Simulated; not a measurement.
## Run report: C5H10O (charge +1), geometry relaxation

C5H10O (tetrahydropyran), charge +1, multiplicity 2, computed with HF/STO-3G, UHF.

The geometry was optimised with HF/STO-3G. Figures and captions count atoms from 1; the log counts them from 0 in places.

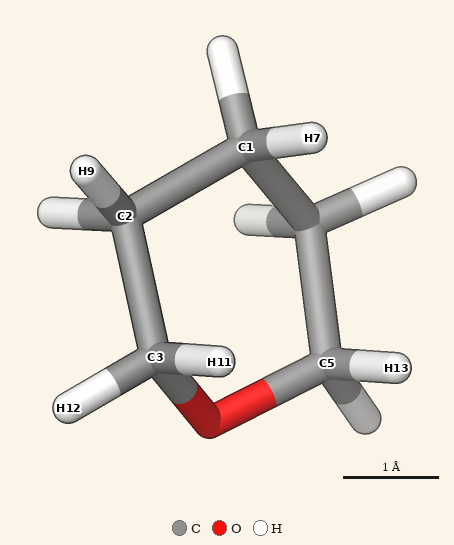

*The input geometry (stick view, seen at a tilt; atoms are numbered from 1 in the order of the input).*

Key numbers:

| quantity | value |
| --- | --- |
| outcome | converged |
| total energy | −266.530617 hartree |
| basis functions | 40 |
| largest force | 0.003 eV/Å |
| ⟨S²⟩ | 0.761 |
| SCF solution under orbital rotations | stable |
| hardware | 4 threads of Intel Xeon (Sapphire Rapids), 64 GiB of memory available, shared host |
| wall time | 3.6 s (CPU time 11 s) |
| peak memory | 0.12 GiB |

The input:
```yaml
basis:
  gaussian: {orbitals: STO-3G}
crystal:
  periodic: [false, false, false]
  atoms:
    - {symbol: C, position_ang: [-0.138665, 0.997792, 0.768844]}
    - {symbol: C, position_ang: [-1.323197, 0.409385, -0.025165]}
    - {symbol: C, position_ang: [-1.041079, -1.070468, -0.386721]}
    - {symbol: O, position_ang: [0.173771, -1.230805, -1.138513]}
    - {symbol: C, position_ang: [1.287461, -0.772586, -0.353346]}
    - {symbol: C, position_ang: [1.177732, 0.729319, 0.010682]}
    - {symbol: H, position_ang: [-0.092833, 0.529550, 1.750369]}
    - {symbol: H, position_ang: [-0.277487, 2.065974, 0.920464]}
    - {symbol: H, position_ang: [-2.241279, 0.470521, 0.554716]}
    - {symbol: H, position_ang: [-1.467564, 0.977558, -0.941394]}
    - {symbol: H, position_ang: [-1.009515, -1.669945, 0.531544]}
    - {symbol: H, position_ang: [-1.846447, -1.462010, -1.013948]}
    - {symbol: H, position_ang: [1.381915, -1.364023, 0.565818]}
    - {symbol: H, position_ang: [2.182804, -0.946558, -0.956198]}
    - {symbol: H, position_ang: [2.034145, 1.017461, 0.615996]}
    - {symbol: H, position_ang: [1.200230, 1.318835, -0.903158]}
total_charge: 1
magnetization: {spin_polarized: true, initial_magnetization: 1}
hamiltonian: {xc: hf}
relax: {}
```

Run as:
```bash
dft run in.yaml --threads 4 --pin off --max-ram 12180MiB --events-out events.jsonl --progress --plain --runs-dir runs
```

The program's output:
```
The last accepted step is kept in runs//last_step.txt (removed where the run ends without a failure and the disk answers)
Functional definition: HF
  name "HF"
  exchange = exact_x
  correlation = 0
629 factors; integrals over basis functions are off by at most 1.1e-5 eV
mean field evaluation 1: about -7248.4689 eV, gradient 1.5e1 eV
mean field evaluation 2: about -7248.7995 eV, gradient 1.5e1 eV
mean field evaluation 4: about -7251.6411 eV, gradient 4.1e0 eV
mean field evaluation 8: about -7252.2728 eV, gradient 3.4e-1 eV
mean field -7252.28570976 eV, -266.5165840579 hartree, gradient 2.4e-5 eV, S^2 0.759607; 0 other end points of the search recorded, 0 dependent functions left out
the calculation of the forces begins
reference -7252.28570976 eV, -266.5165840579 hartree; 24, 23 occupied and 16, 17 virtual orbitals, 629 factors
relax step   1: F+E_penalty+E_count = -7252.28570976 eV  Δ(F+E_penalty+E_count) = +0.000e0 eV  max|allowed force component| = 4.007e0 eV/Å  Δτ_max = 0.0000 Å  (39 SCF iters, accepted)
these checks for a lower state are left out or cut short: starts, cluster_reference, orbital_swaps, neighbouring_geometries, increment
629 factors; integrals over basis functions are off by at most 1.6e-5 eV
mean field evaluation 16: about -7252.6255 eV, gradient 1.8e-1 eV
mean field -7252.62582033 eV, -266.5290828906 hartree, gradient 2.4e-5 eV, S^2 0.760322; 0 other end points of the search recorded, 0 dependent functions left out
the calculation of the forces begins
reference -7252.62582033 eV, -266.5290828906 hartree; 24, 23 occupied and 16, 17 virtual orbitals, 629 factors
relax step   2: F+E_penalty+E_count = -7252.62582033 eV  Δ(F+E_penalty+E_count) = -3.401e-1 eV  max|allowed force component| = 1.097e0 eV/Å  Δτ_max = 0.0836 Å  (43 SCF iters, accepted)
these checks for a lower state are left out or cut short: starts, cluster_reference, orbital_swaps, neighbouring_geometries, increment
629 factors; integrals over basis functions are off by at most 1.4e-5 eV
mean field -7252.66314174 eV, -266.5304544272 hartree, gradient 1.6e-5 eV, S^2 0.761152; 0 other end points of the search recorded, 0 dependent functions left out
the calculation of the forces begins
reference -7252.66314174 eV, -266.5304544272 hartree; 24, 23 occupied and 16, 17 virtual orbitals, 629 factors
relax step   3: F+E_penalty+E_count = -7252.66314174 eV  Δ(F+E_penalty+E_count) = -3.732e-2 eV  max|allowed force component| = 2.077e-1 eV/Å  Δτ_max = 0.0330 Å  (36 SCF iters, accepted)
these checks for a lower state are left out or cut short: starts, cluster_reference, orbital_swaps, neighbouring_geometries, increment
629 factors; integrals over basis functions are off by at most 1.4e-5 eV
mean field evaluation 32: about -7252.6667 eV, gradient 3.2e-4 eV
mean field -7252.66672122 eV, -266.5305859706 hartree, gradient 1.6e-5 eV, S^2 0.761472; 0 other end points of the search recorded, 0 dependent functions left out
the calculation of the forces begins
reference -7252.66672122 eV, -266.5305859706 hartree; 24, 23 occupied and 16, 17 virtual orbitals, 629 factors
relax step   4: F+E_penalty+E_count = -7252.66672122 eV  Δ(F+E_penalty+E_count) = -3.579e-3 eV  max|allowed force component| = 9.213e-2 eV/Å  Δτ_max = 0.0145 Å  (36 SCF iters, accepted)
these checks for a lower state are left out or cut short: starts, cluster_reference, orbital_swaps, neighbouring_geometries, increment
629 factors; integrals over basis functions are off by at most 1.4e-5 eV
mean field -7252.66733699 eV, -266.5306085999 hartree, gradient 2.5e-5 eV, S^2 0.761495; 0 other end points of the search recorded, 0 dependent functions left out
the calculation of the forces begins
reference -7252.66733699 eV, -266.5306085999 hartree; 24, 23 occupied and 16, 17 virtual orbitals, 629 factors
relax step   5: F+E_penalty+E_count = -7252.66733699 eV  Δ(F+E_penalty+E_count) = -6.158e-4 eV  max|allowed force component| = 4.140e-2 eV/Å  Δτ_max = 0.0080 Å  (36 SCF iters, accepted)
these checks for a lower state are left out or cut short: starts, cluster_reference, orbital_swaps, neighbouring_geometries, increment
629 factors; integrals over basis functions are off by at most 1.4e-5 eV
mean field -7252.66754964 eV, -266.5306164145 hartree, gradient 1.9e-5 eV, S^2 0.761473; 0 other end points of the search recorded, 0 dependent functions left out
the calculation of the forces begins
reference -7252.66754964 eV, -266.5306164145 hartree; 24, 23 occupied and 16, 17 virtual orbitals, 629 factors
relax step   6: F+E_penalty+E_count = -7252.66754964 eV  Δ(F+E_penalty+E_count) = -2.126e-4 eV  max|allowed force component| = 1.559e-2 eV/Å  Δτ_max = 0.0113 Å  (36 SCF iters, accepted)
these checks for a lower state are left out or cut short: starts, cluster_reference, orbital_swaps, neighbouring_geometries, increment
629 factors; integrals over basis functions are off by at most 1.4e-5 eV
mean field -7252.66756537 eV, -266.5306169926 hartree, gradient 2.0e-5 eV, S^2 0.761464; 0 other end points of the search recorded, 0 dependent functions left out
the calculation of the forces begins
reference -7252.66756537 eV, -266.5306169926 hartree; 24, 23 occupied and 16, 17 virtual orbitals, 629 factors
relax step   7: F+E_penalty+E_count = -7252.66756537 eV  Δ(F+E_penalty+E_count) = -1.573e-5 eV  max|allowed force component| = 2.700e-3 eV/Å  Δτ_max = 0.0013 Å  (37 SCF iters, accepted)
629 factors; integrals over basis functions are off by at most 1.4e-5 eV
mean field evaluation 64: about -7248.3193 eV, gradient 1.7e1 eV
```

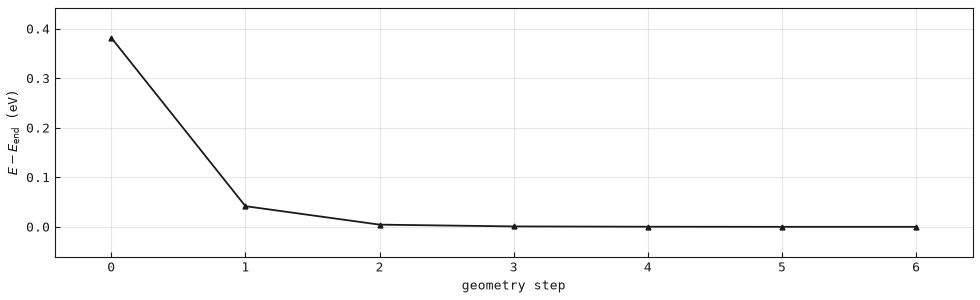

*Progress of the relaxation, step by step (the first geometry is step 0 here and step 1 in the log).*

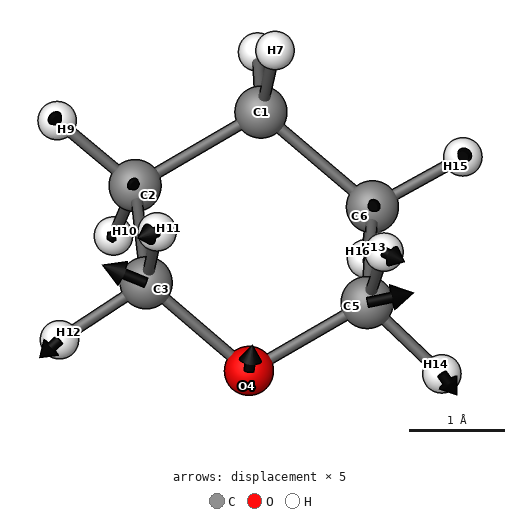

*The starting structure with the displacements as black arrows, magnified 5 times (ball-and-stick view, seen at a tilt). The two geometries are laid on each other by the best rigid fit.*

The largest moves after the best rigid fit, 0.10 Å, are those of C3 and C5. By element the largest moves are C 0.10 Å, O 0.06 Å, H 0.06 Å. Among the contacts that change: C3–O4 1.438 → 1.503 Å. Among the angles that change: C3–O4–C5 109.5° → 115.5°, O4–C5–H13 110.6° → 104.7°, O4–C5–C6 112.5° → 108.3°. Over 6 geometry steps the energy falls by 0.382 eV. Largest force component: 4 eV/Å at the start, 0.0027 eV/Å at the end. (Atoms are counted from 1 in the order of the input.)

```
mean field -7252.66756537 eV, -266.5306169926 hartree, gradient 2.0e-5 eV, S^2 0.761464; 1 other end points of the search recorded, 0 dependent functions left out
the calculation of the forces begins
reference -7252.66756537 eV, -266.5306169926 hartree; 24, 23 occupied and 16, 17 virtual orbitals, 629 factors
Total energy: -7252.66756537 eV, -266.5306169926 hartree
Atom 0 at    -0.137164     0.985980     0.769616 Å, force     0.000139    -0.000874    -0.001886 eV/Å
Atom 1 at    -1.336721     0.426713    -0.025848 Å, force     0.000012     0.000834     0.001177 eV/Å
Atom 2 at    -1.139950    -1.071971    -0.360315 Å, force    -0.000695    -0.001255    -0.002700 eV/Å
Atom 3 at     0.172421    -1.227131    -1.077183 Å, force    -0.000090     0.000410     0.002592 eV/Å
Atom 4 at     1.382743    -0.749252    -0.324158 Å, force     0.001064    -0.001030    -0.002675 eV/Å
Atom 5 at     1.186474     0.749497     0.010316 Å, force    -0.000255     0.000800     0.001173 eV/Å
Atom 6 at    -0.091183     0.516627     1.750676 Å, force     0.000007    -0.000145     0.000819 eV/Å
Atom 7 at    -0.275977     2.054571     0.916948 Å, force    -0.000087     0.000674     0.000030 eV/Å
Atom 8 at    -2.255944     0.495079     0.554422 Å, force    -0.000178     0.000349     0.000527 eV/Å
Atom 9 at    -1.481372     0.979293    -0.953097 Å, force    -0.000111     0.000332    -0.000329 eV/Å
Atom 10 at    -1.048532    -1.708808     0.529004 Å, force    -0.000035     0.000008    -0.000335 eV/Å
Atom 11 at    -1.882970    -1.476510    -1.057658 Å, force     0.001721    -0.000212     0.000893 eV/Å
Atom 12 at     1.429508    -1.391801     0.564522 Å, force     0.000041     0.000018    -0.000334 eV/Å
Atom 13 at     2.223019    -0.951245    -0.998808 Å, force    -0.001637    -0.000642     0.000844 eV/Å
Atom 14 at     2.042160     1.044921     0.616026 Å, force     0.000069     0.000380     0.000531 eV/Å
Atom 15 at     1.213481     1.324037    -0.914472 Å, force     0.000033     0.000351    -0.000327 eV/Å
Dipole moment:     0.058226    -0.447394    -0.069232 e Å
```

Trajectory as extended XYZ (Å, eV, eV/Å), 7 frames, from step=1 to step=7:
```
16
Properties=species:S:1:pos:R:3:forces:R:3 step=1 energy=-7252.28571
C    -0.1387    0.9978    0.7688    0.0199  -0.1877   0.2845
C    -1.3232    0.4094   -0.0252    0.7606   0.8308  -0.2512
C    -1.0411   -1.0705   -0.3867   -4.0065  -0.2210   0.9896
O     0.1738   -1.2308   -1.1385    0.0357  -0.2079  -0.6382
C     1.2875   -0.7726   -0.3533    3.9037   0.7908   1.1030
C     1.1777    0.7293    0.0107   -0.9378   0.6136  -0.2756
H    -0.0928    0.5295    1.7504   -0.0038   0.0262   0.0319
H    -0.2775    2.0660    0.9205    0.0027  -0.0075  -0.1201
H    -2.2413    0.4705    0.5547   -0.0739  -0.3946  -0.0413
H    -1.4676    0.9776   -0.9414   -0.1059  -0.0186  -0.1006
H    -1.0095   -1.6699    0.5315    0.6621  -0.2034  -0.1839
H    -1.8464   -1.4620   -1.0139    0.0779  -0.1448  -0.2297
H     1.3819   -1.3640    0.5658   -0.5841  -0.3628  -0.2018
H     2.1828   -0.9466   -0.9562   -0.0324  -0.1589  -0.2313
H     2.0341    1.0175    0.6160    0.1719  -0.3631  -0.0378
H     1.2002    1.3188   -0.9032    0.1099   0.0090  -0.0974
16
Properties=species:S:1:pos:R:3:forces:R:3 step=2 energy=-7252.62582
C    -0.1388    0.9986    0.7711    0.0172  -0.1202  -0.1293
C    -1.3318    0.4282   -0.0280   -0.2875  -0.2589   0.0876
C    -1.1230   -1.0741   -0.3701   -0.4592   0.2302   0.6664
O     0.1663   -1.1786   -1.0841    0.0873  -0.5598  -1.0971
C     1.3671   -0.7556   -0.3344    0.3676   0.3360   0.6783
C     1.1814    0.7497    0.0080    0.3409  -0.1786   0.0966
H    -0.0942    0.5397    1.7573    0.0022  -0.0150  -0.0216
H    -0.2776    2.0688    0.9062   -0.0011   0.0096  -0.0100
H    -2.2535    0.4508    0.5515    0.0046   0.2207   0.0510
H    -1.4950    0.9863   -0.9495    0.0296  -0.0304   0.0133
H    -1.0144   -1.7019    0.5264   -0.0112   0.0724  -0.0750
H    -1.8867   -1.4902   -1.0385    0.1430   0.0412  -0.1219
H     1.3948   -1.3937    0.5610   -0.0053   0.0732  -0.0749
H     2.2295   -0.9636   -0.9795   -0.1453   0.0043  -0.1260
H     2.0510    1.0015    0.6132   -0.0614   0.2122   0.0501
H     1.2248    1.3342   -0.9105   -0.0214  -0.0369   0.0125
16
Properties=species:S:1:pos:R:3:forces:R:3 step=3 energy=-7252.66314
C    -0.1374    0.9882    0.7657   -0.0137   0.1017   0.0445
C    -1.3412    0.4259   -0.0228    0.0471  -0.1729  -0.0692
C    -1.1328   -1.0750   -0.3640   -0.2071   0.1614   0.1741
O     0.1688   -1.1973   -1.0925    0.0223  -0.1542  -0.1784
C     1.3767   -0.7539   -0.3280    0.1549   0.2077   0.1793
C     1.1909    0.7498    0.0135   -0.0001  -0.1789  -0.0699
H    -0.0930    0.5306    1.7523    0.0014  -0.0101  -0.0081
H    -0.2763    2.0586    0.9005   -0.0001  -0.0022   0.0276
H    -2.2597    0.4817    0.5612    0.0474   0.0352   0.0103
H    -1.4948    0.9784   -0.9489    0.0000   0.0016   0.0083
H    -1.0285   -1.7072    0.5278    0.0241  -0.0003  -0.0454
H    -1.8841   -1.4848   -1.0498    0.0522   0.0034  -0.0214
H     1.4098   -1.3953    0.5627   -0.0219  -0.0062  -0.0460
H     2.2260   -0.9590   -0.9909   -0.0508  -0.0097  -0.0229
H     2.0489    1.0329    0.6230   -0.0550   0.0221   0.0089
H     1.2266    1.3266   -0.9099   -0.0006   0.0015   0.0083
16
Properties=species:S:1:pos:R:3:forces:R:3 step=4 energy=-7252.66672
C    -0.1376    0.9894    0.7686    0.0046  -0.0324  -0.0313
C    -1.3373    0.4253   -0.0239   -0.0273  -0.0303   0.0020
C    -1.1367   -1.0746   -0.3613   -0.0089   0.0921  -0.0056
O     0.1706   -1.2115   -1.0903    0.0034  -0.0323   0.0527
C     1.3803   -0.7527   -0.3252   -0.0144   0.0914  -0.0057
C     1.1873    0.7483    0.0123    0.0339  -0.0225   0.0029
H    -0.0925    0.5268    1.7528    0.0005  -0.0041   0.0006
H    -0.2764    2.0592    0.9085    0.0009  -0.0071   0.0001
H    -2.2541    0.4927    0.5608    0.0040  -0.0167  -0.0200
H    -1.4869    0.9772   -0.9510    0.0014  -0.0004   0.0053
H    -1.0349   -1.7103    0.5274    0.0056  -0.0146  -0.0065
H    -1.8817   -1.4819   -1.0551   -0.0067   0.0043   0.0133
H     1.4167   -1.3966    0.5625   -0.0016  -0.0155  -0.0066
H     2.2230   -0.9568   -0.9962    0.0050   0.0058   0.0134
H     2.0408    1.0421    0.6224    0.0009  -0.0171  -0.0200
H     1.2193    1.3234   -0.9122   -0.0014  -0.0007   0.0053
16
Properties=species:S:1:pos:R:3:forces:R:3 step=5 energy=-7252.66734
C    -0.1372    0.9866    0.7680   -0.0019   0.0152  -0.0007
C    -1.3379    0.4257   -0.0251    0.0082   0.0056   0.0058
C    -1.1387   -1.0726   -0.3602    0.0135   0.0135  -0.0313
O     0.1712   -1.2171   -1.0847    0.0010  -0.0127   0.0414
C     1.3817   -0.7502   -0.3241   -0.0156   0.0098  -0.0317
C     1.1878    0.7488    0.0111   -0.0095   0.0033   0.0056
H    -0.0917    0.5206    1.7507    0.0002  -0.0018  -0.0002
H    -0.2761    2.0558    0.9118    0.0003  -0.0030   0.0038
H    -2.2554    0.4935    0.5580   -0.0001  -0.0043  -0.0047
H    -1.4855    0.9777   -0.9523   -0.0001   0.0012   0.0025
H    -1.0402   -1.7090    0.5284   -0.0003  -0.0080   0.0020
H    -1.8829   -1.4788   -1.0552   -0.0031  -0.0044   0.0037
H     1.4216   -1.3941    0.5636    0.0023  -0.0077   0.0021
H     2.2235   -0.9535   -0.9963    0.0040  -0.0035   0.0038
H     2.0420    1.0433    0.6196    0.0013  -0.0041  -0.0047
H     1.2179    1.3235   -0.9135   -0.0003   0.0011   0.0025
16
Properties=species:S:1:pos:R:3:forces:R:3 step=6 energy=-7252.66755
C    -0.1372    0.9859    0.7693   -0.0008   0.0056   0.0091
C    -1.3366    0.4268   -0.0258   -0.0045  -0.0156  -0.0011
C    -1.1399   -1.0721   -0.3604    0.0064   0.0134   0.0005
O     0.1723   -1.2263   -1.0781    0.0001  -0.0014   0.0081
C     1.3827   -0.7494   -0.3242   -0.0096   0.0113   0.0003
C     1.1864    0.7496    0.0103    0.0083  -0.0140  -0.0009
H    -0.0912    0.5166    1.7504   -0.0001   0.0007   0.0012
H    -0.2760    2.0545    0.9165   -0.0001   0.0004   0.0011
H    -2.2556    0.4950    0.5548   -0.0015   0.0015  -0.0011
H    -1.4814    0.9792   -0.9531   -0.0023   0.0027  -0.0033
H    -1.0479   -1.7089    0.5289    0.0018  -0.0012   0.0019
H    -1.8835   -1.4766   -1.0569    0.0002  -0.0035  -0.0066
H     1.4289   -1.3920    0.5644   -0.0015  -0.0016   0.0019
H     2.2235   -0.9512   -0.9980    0.0009  -0.0034  -0.0066
H     2.0419    1.0448    0.6164    0.0011   0.0018  -0.0010
H     1.2135    1.3240   -0.9144    0.0017   0.0033  -0.0032
16
Properties=species:S:1:pos:R:3:forces:R:3 step=7 energy=-7252.66756
C    -0.1372    0.9860    0.7696    0.0001  -0.0009  -0.0019
C    -1.3367    0.4267   -0.0258    0.0000   0.0008   0.0012
C    -1.1400   -1.0720   -0.3603   -0.0007  -0.0013  -0.0027
O     0.1724   -1.2271   -1.0772   -0.0001   0.0004   0.0026
C     1.3827   -0.7493   -0.3242    0.0011  -0.0010  -0.0027
C     1.1865    0.7495    0.0103   -0.0003   0.0008   0.0012
H    -0.0912    0.5166    1.7507    0.0000  -0.0001   0.0008
H    -0.2760    2.0546    0.9169   -0.0001   0.0007   0.0000
H    -2.2559    0.4951    0.5544   -0.0002   0.0003   0.0005
H    -1.4814    0.9793   -0.9531   -0.0001   0.0003  -0.0003
H    -1.0485   -1.7088    0.5290    0.0000   0.0000  -0.0003
H    -1.8830   -1.4765   -1.0577    0.0017  -0.0002   0.0009
H     1.4295   -1.3918    0.5645    0.0000   0.0000  -0.0003
H     2.2230   -0.9512   -0.9988   -0.0016  -0.0006   0.0008
H     2.0422    1.0449    0.6160    0.0001   0.0004   0.0005
H     1.2135    1.3240   -0.9145    0.0000   0.0004  -0.0003
```
